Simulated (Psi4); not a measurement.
# BH2F: single-point calculation

System: BH2F, SMILES BF.
Method: MP2-F12/cc-pVDZ-F12, RHF, sfX2C (Psi4 1.11).

The geometry comes from this level: PBE0-D4/def2-TZVP.

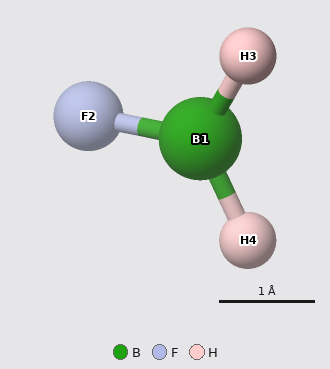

Fig. 1: The structure as given in the input (ball-and-stick view, seen at a tilt; atoms are numbered from 1 in the order of the input).

### Input (job.py)
```python
import psi4

psi4.set_memory(1600000000)
psi4.set_num_threads(1)
psi4.core.set_output_file('psi4.out', False)

mol = psi4.geometry("""
B     -0.027300    -0.004000    -0.030800
F      1.061200    -0.296700     0.649900
H     -1.012500    -0.649100     0.186200
H      0.034200     0.889600    -0.825600
symmetry c1
""")

psi4.set_options({
    'basis': 'cc-pVDZ-F12',
    'scf_type': 'df',
    'freeze_core': True,
    'relativistic': 'x2c',
})

energy_value = psi4.energy("mp2-f12", molecule=mol)
print('E =', round(energy_value, 9))
```

Hardware: 1 thread of Intel Xeon @ 2.50GHz (Skylake/Cascade Lake), 12 GiB of memory available, shared host.

Run as:
```bash
python job.py
```

### The program's output
```
Relativistic analytic gradients are not implemented yet, re-routing to finite differences.

   => Loading Basis Set <=

    Name: CC-PVDZ-F12
    Role: ORBITAL
    Keyword: BASIS

         ---------------------------------------------------------
                                   SCF
                              RHF Reference
                        1 Threads,   1525 MiB Core
         ---------------------------------------------------------

  ==> Geometry <==

    Molecular point group: c1
    Full point group: C1

    Geometry (in Angstrom), charge = 0, multiplicity = 1:

       Center              X                  Y                   Z               Mass
    ------------   -----------------  -----------------  -----------------  -----------------
         B           -0.616700893711     0.165828580121    -0.385652607162    11.009305360000
         F            0.471799106289    -0.126871419879     0.295047392838    18.998403162730
         H           -1.601900893711    -0.479271419879    -0.168652607162     1.007825032230
         H           -0.555200893711     1.059428580121    -1.180452607162     1.007825032230

  Running in c1 symmetry.

  Rotational constants: A =      7.45578  B =      1.07051  C =      0.93610 [cm^-1]
  Rotational constants: A = 223518.73916  B =  32093.00117  C =  28063.60596 [MHz]
  Nuclear repulsion =   27.175758468175218

  Charge       = 0
  Multiplicity = 1
  Electrons    = 16
  Nalpha       = 8
  Nbeta        = 8

  ==> Algorithm <==

  SCF Algorithm Type is DF.
  DIIS enabled.
  MOM disabled.
  Fractional occupation disabled.
  Guess Type is SAD.
  Energy threshold   = 1.00e-08
  Density threshold  = 1.00e-08
  Integral threshold = 1.00e-12

  ==> Primary Basis <==

  Basis Set: CC-PVDZ-F12
    Blend: CC-PVDZ-F12
    Number of shells: 34
    Number of basis functions: 78
    Number of Cartesian functions: 82
    Spherical Harmonics?: true
    Max angular momentum: 2

   => Loading Basis Set <=

    Name: (CC-PVDZ-F12 AUX)
    Role: RIFIT
    Keyword: DF_BASIS_F12

   => Loading Basis Set <=

    Name: (CC-PVDZ-F12 AUX)
    Role: DECON
    Keyword: BASIS_RELATIVISTIC

  ==> Integral Setup <==

  DFHelper Memory: AOs need 0.021 GiB; user supplied 1.118 GiB.
  SCF_SUBTYPE=INCORE selected. In-core MEM_DF algorithm will be used.
  Using in-core AOs.

  ==> MemDFJK: Density-Fitted J/K Matrices <==

    J tasked:                   Yes
    K tasked:                   Yes
    wK tasked:                   No
    Memory [MiB]:              1144
    Algorithm:                 Core
    Schwarz Cutoff:           1E-12
    Mask sparsity (%):       0.0000
    Fitting Condition:        1E-10

   => Auxiliary Basis Set <=

  Basis Set: (CC-PVDZ-F12 AUX)
    Blend: DEF2-QZVPP-RI
    Number of shells: 98
    Number of basis functions: 394
    Number of Cartesian functions: 524
    Spherical Harmonics?: true
    Max angular momentum: 5

 OEINTS: Using relativistic (X2C) overlap, kinetic, and potential integrals.
         ------------------------------------------------------------
         Spin-Free X2C Integrals at the One-Electron Level (SFX2C-1e)
         ------------------------------------------------------------

  ==> X2C Options <==

    Computational Basis: CC-PVDZ-F12
    X2C Basis: (CC-PVDZ-F12 AUX)
    The X2C Hamiltonian will be computed in the X2C Basis

    Comparing only 78 out of 100 elements of H_Dirac

    The 1-norm of |H_X2C - H_Dirac| is: 15.058468181098

    WARNING: The X2C and Dirac Hamiltonians have substatially different eigenvalues!
             This is probably caused by the recontraction of the basis set.

  Minimum eigenvalue in the overlap matrix is 1.1025038009E-03.
  Reciprocal condition number of the overlap matrix is 1.7109291838E-04.
    Using symmetric orthogonalization.

  ==> Pre-Iterations <==

  SCF Guess: Superposition of Atomic Densities via on-the-fly atomic UHF (no occupation information).

   -------------------------
    Irrep   Nso     Nmo
   -------------------------
     A         78      78
   -------------------------
    Total      78      78
   -------------------------

  ==> Iterations <==

                           Total Energy        Delta E     RMS |[F,P]|

   @DF-RHF iter SAD:  -124.61071475519739   -1.24611e+02   0.00000e+00
   @DF-RHF iter   1:  -125.43464481346749   -8.23930e-01   3.51351e-03 ADIIS/DIIS
   @DF-RHF iter   2:  -125.45100849777910   -1.63637e-02   2.35513e-03 ADIIS/DIIS
   @DF-RHF iter   3:  -125.45948486915607   -8.47637e-03   1.81414e-04 ADIIS/DIIS
   @DF-RHF iter   4:  -125.45965415166347   -1.69283e-04   2.44990e-05 DIIS
   @DF-RHF iter   5:  -125.45965781329990   -3.66164e-06   5.87481e-06 DIIS
   @DF-RHF iter   6:  -125.45965806076269   -2.47463e-07   1.71009e-06 DIIS
   @DF-RHF iter   7:  -125.45965808165703   -2.08943e-08   4.06826e-07 DIIS
   @DF-RHF iter   8:  -125.45965808286886   -1.21183e-09   5.27728e-08 DIIS
   @DF-RHF iter   9:  -125.45965808288564   -1.67830e-11   7.35541e-09 DIIS
  Energy and wave function converged.

  ==> Post-Iterations <==

    Orbital Energies [Eh]
    ---------------------

    Doubly Occupied:

       1A    -26.333003     2A     -7.669392     3A     -1.625629
       4A     -0.796069     5A     -0.706738     6A     -0.675701
       7A     -0.629212     8A     -0.488083

    Virtual:

       9A      0.038381    10A      0.048628    11A      0.053582
      12A      0.062176    13A      0.113266    14A      0.200822
      15A      0.213715    16A      0.243800    17A      0.244650
      18A      0.246757    19A      0.313262    20A      0.332252
      21A      0.379295    22A      0.387709    23A      0.500495
      24A      0.557840    25A      0.567527    26A      0.594711
      27A      0.660934    28A      0.758689    29A      0.804558
      30A      0.851239    31A      0.919314    32A      0.959603
      33A      1.021241    34A      1.100618    35A      1.154861
      36A      1.194039    37A      1.194178    38A      1.294598
      39A      1.329945    40A      1.368848    41A      1.452004
      42A      1.508144    43A      1.510057    44A      1.781547
      45A      1.831236    46A      1.937433    47A      2.079649
      48A      2.221233    49A      2.425068    50A      2.455599
      51A      2.629438    52A      2.666676    53A      2.723327
      54A      2.955497    55A      3.131543    56A      3.173030
      57A      3.251662    58A      3.256597    59A      3.316780
      60A      3.343734    61A      3.837010    62A      3.877858
      63A      4.887746    64A      4.912630    65A      5.186825
      66A      5.739008    67A      5.816158    68A      5.908502
      69A      5.967936    70A      6.010517    71A      6.169903
      72A      6.405472    73A      6.694599    74A      7.275204
      75A     12.549225    76A     20.958840    77A     20.971678
      78A     21.331156

    Final Occupation by Irrep:
              A
    DOCC [     8 ]
    NA   [     8 ]
    NB   [     8 ]

  @DF-RHF Final Energy:  -125.45965808288564

   => Energetics <=

    Nuclear Repulsion Energy =             27.1757584681752178
    One-Electron Energy =                -227.4231801001691622
    Two-Electron Energy =                  74.7877635491083055
    Total Energy =                       -125.4596580828856389

Computation Completed

Properties will be evaluated at   0.000000,   0.000000,   0.000000 [a0]

Properties computed using the SCF density matrix

 Multipole Moments:

 ------------------------------------------------------------------------------------
     Multipole            Electronic (a.u.)      Nuclear  (a.u.)        Total (a.u.)
 ------------------------------------------------------------------------------------

 L = 1.  Multiply by 2.5417464519 to convert [e a0] to [Debye]
 Dipole X            :          1.5419195           -1.8791707           -0.3372512
 Dipole Y            :         -0.4148060            0.5054210            0.0906150
 Dipole Z            :          0.9644817           -1.1752995           -0.2108178
 Magnitude           :                                                    0.4079137

 ------------------------------------------------------------------------------------

	total time  =          1 seconds =       0.02 minutes

  //>>>>>>>>>>>>>>>>>>>>>>>>>>>>>>>>>>>//
  //               DFMP2               //
  //<<<<<<<<<<<<<<<<<<<<<<<<<<<<<<<<<<<//

   => Loading Basis Set <=

    Name: (CC-PVDZ-F12 AUX)
    Role: RIFIT
    Keyword: DF_BASIS_F12

	 --------------------------------------------------------
	                          DF-MP2
	      2nd-Order Density-Fitted Moller-Plesset Theory
	              RMP2 Wavefunction,   1 Threads

	 --------------------------------------------------------

   => Auxiliary Basis Set <=

  Basis Set: (CC-PVDZ-F12 AUX)
    Blend: DEF2-QZVPP-RI
    Number of shells: 98
    Number of basis functions: 394
    Number of Cartesian functions: 524
    Spherical Harmonics?: true
    Max angular momentum: 5

	 --------------------------------------------------------
	                 NBF =    78, NAUX =   394
	 --------------------------------------------------------
	   CLASS    FOCC     OCC    AOCC    AVIR     VIR    FVIR
	   PAIRS       2       8       6      70      70       0
	 --------------------------------------------------------

	-----------------------------------------------------------
	 ==================> DF-MP2 Energies <====================
	-----------------------------------------------------------
	 Reference Energy          =    -125.4596580828856389 [Eh]
	 Singles Energy            =      -0.0000000000000000 [Eh]
	 Same-Spin Energy          =      -0.0783009567354264 [Eh]
	 Opposite-Spin Energy      =      -0.2500157337396585 [Eh]
	 Correlation Energy        =      -0.3283166904750849 [Eh]
	 Total Energy              =    -125.7879747733607303 [Eh]
	-----------------------------------------------------------
	 ================> DF-SCS-MP2 Energies <==================
	-----------------------------------------------------------
	 SCS Same-Spin Scale       =       0.3333333333333333 [-]
	 SCS Opposite-Spin Scale   =       1.2000000000000000 [-]
	 SCS Same-Spin Energy      =      -0.0261003189118088 [Eh]
	 SCS Opposite-Spin Energy  =      -0.3000188804875902 [Eh]
	 SCS Correlation Energy    =      -0.3261191993993990 [Eh]
	 SCS Total Energy          =    -125.7857772822850393 [Eh]
	-----------------------------------------------------------

	total time  =          1 seconds =       0.02 minutes

  //>>>>>>>>>>>>>>>>>>>>>>>>>>>>>>>>>>>//
  //              MP2-F12              //
  //<<<<<<<<<<<<<<<<<<<<<<<<<<<<<<<<<<<//

 -----------------------------------------------------------
                      DF-MP2-F12/3C(FIX)
             Density-Fitted Explicitly Correlated
               2nd Order Moeller-Plesset Theory
                RMP2 Wavefunction,  1 Threads

 -----------------------------------------------------------

 Using DF INCORE algorithm

 ===> Forming the OBS and CABS <===

  Orbital Basis Set (OBS)
  Basis Set: CC-PVDZ-F12
    Blend: CC-PVDZ-F12
    Number of shells: 34
    Number of basis functions: 78
    Number of Cartesian functions: 82
    Spherical Harmonics?: true
    Max angular momentum: 2

  Complementary Auxiliary Basis Set (CABS)
    Orthogonalizing basis for space RIBS.
    0 linear dependencies will be 'removed'.
    Projecting out 'ALL' from 'RIBS' to obtain space 'CABS'
    0 linear dependencies will be 'removed'.
        Orbital space before projecting out:    (n = 1): 254
        Orbital space after projecting out:     (n = 1): 176

  Basis Set: CABS
    Blend: CC-PVDZ-F12 + CC-PVDZ-F12-OPTRI
    Number of shells: 82
    Number of basis functions: 254
    Number of Cartesian functions: 300
    Spherical Harmonics?: true
    Max angular momentum: 4

  Auxiliary Basis Set
  Basis Set: (CC-PVDZ-F12 AUX)
    Blend: DEF2-QZVPP-RI
    Number of shells: 98
    Number of basis functions: 394
    Number of Cartesian functions: 524
    Spherical Harmonics?: true
    Max angular momentum: 5

  Frozen Core Orbitals:   2

  ----------------------------------------
      NOCC   NOBS   NCABS    NRI   NAUX
  ----------------------------------------
         8     78     176    254    394
  ----------------------------------------

 ===> Forming the Integrals <===
 No screening will be used to compute integrals
   Fock Matrix
   One-Electron Integrals
     Forming J
     Forming K

 ===> Forming the F12 Intermediate Tensors <===
   [J_AB]^(-1)
   V Intermediate
   X Intermediate
   C Intermediate
   B Intermediate

 ===> Computing F12/3C(FIX) Energy Correction <===

  i   j  |     E_F12(Singlet)     E_F12(Triplet)            E_F12
 ----------------------------------------------------------------------
  3   3  |    -0.002860147219     0.000000000000      -0.002860147219
  3   4  |    -0.006062656994    -0.000959599089      -0.007022256084
  3   5  |    -0.006678227098    -0.001327038228      -0.008005265327
  3   6  |    -0.007473092763    -0.001458546307      -0.008931639070
  3   7  |    -0.001516538037    -0.000264337894      -0.001780875931
  3   8  |    -0.001236664907    -0.000341757117      -0.001578422024
  4   4  |    -0.003593185857     0.000000000000      -0.003593185857
  4   5  |    -0.003046447358    -0.001973568858      -0.005020016216
  4   6  |    -0.003185176759    -0.002195996323      -0.005381173082
  4   7  |    -0.002194867535    -0.000175526992      -0.002370394527
  4   8  |    -0.001414741823    -0.000578258468      -0.001993000290
  5   5  |    -0.004104042109     0.000000000000      -0.004104042109
  5   6  |    -0.003256757394    -0.002527692488      -0.005784449882
  5   7  |    -0.001123941907    -0.000597674295      -0.001721616202
  5   8  |    -0.002246129734    -0.000218348081      -0.002464477816
  6   6  |    -0.005062336764     0.000000000000      -0.005062336764
  6   7  |    -0.000720121877    -0.000597928919      -0.001318050796
  6   8  |    -0.000699699242    -0.000597549764      -0.001297249007
  7   7  |    -0.002439463153     0.000000000000      -0.002439463153
  7   8  |    -0.004203508978    -0.000429051300      -0.004632560278
  8   8  |    -0.002477520583     0.000000000000      -0.002477520583

 ===> DF-MP2-F12/3C(FIX) Energies <===

     RHF Reference Energy:              -125.459658082886
     CABS Singles Correction:            -0.005690467091
     CABS-corrected Reference Energy:   -125.465348549976
     MP2 Correlation Energy:             -0.328316690475
     F12/3C(FIX) Correction Energy:      -0.079838142214
     MP2-F12/3C(FIX) Correlation Energy: -0.408154832689
  Total DF-MP2-F12/3C(FIX) Energy:      -125.873503382666

	total time  =         14 seconds =       0.23 minutes
```

### Standard output
```
E = -125.873503383
```

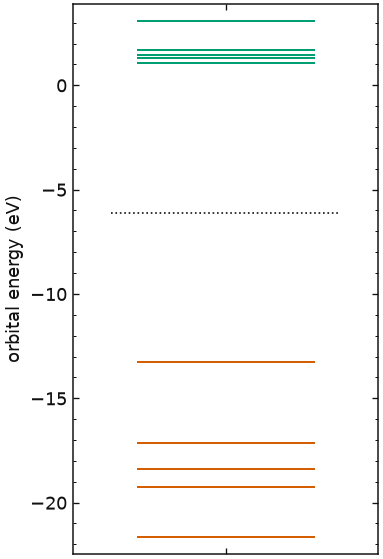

Fig. 2: Orbital energies near the frontier (SCF reference); the dotted line parts filled from empty levels, and levels within 0.02 eV of each other stand side by side. Highest filled −13.28 eV, lowest empty 1.04 eV, 14.32 eV apart.

### Key numbers

| quantity | value |
| --- | --- |
| outcome | converged |
| total energy | −125.873503 hartree |
| SCF energy | −125.459658 hartree |
| MP2 energy | −125.787975 hartree |
| correlation energy | −0.408155 hartree |
| basis functions | 78 |
| HOMO of the SCF reference | −13.28 eV |
| LUMO of the SCF reference | 1.04 eV |
| wall time | 17 s |
| peak memory | 1.1 GiB |
